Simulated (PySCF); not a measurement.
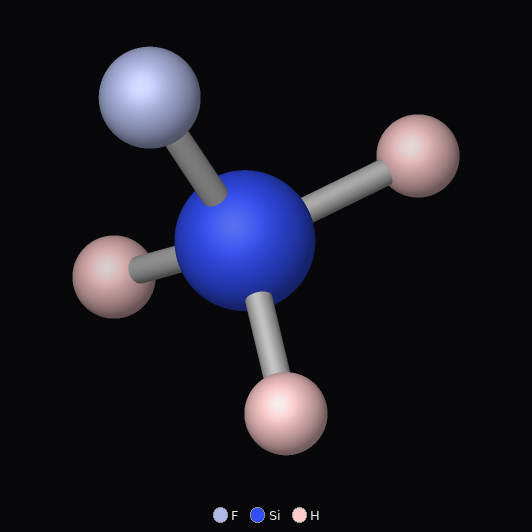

The computed structure is the end point of a PBE0-D4/def2-TZVP optimisation. No frequency run is at hand to confirm it as a minimum. Method: RHF-CCSD(T), frozen core/def2-TZVPP, density fitting (PySCF 2.14.0).

Question: Give the T1 diagnostic at this level.

Answer: 0.011.

Time and hardware: the CCSD(T)/def2-TZVPP run behind this (5 atoms in its input) took 23 s of wall time on 4 threads of Arm Neoverse V1. The host was shared with other jobs.
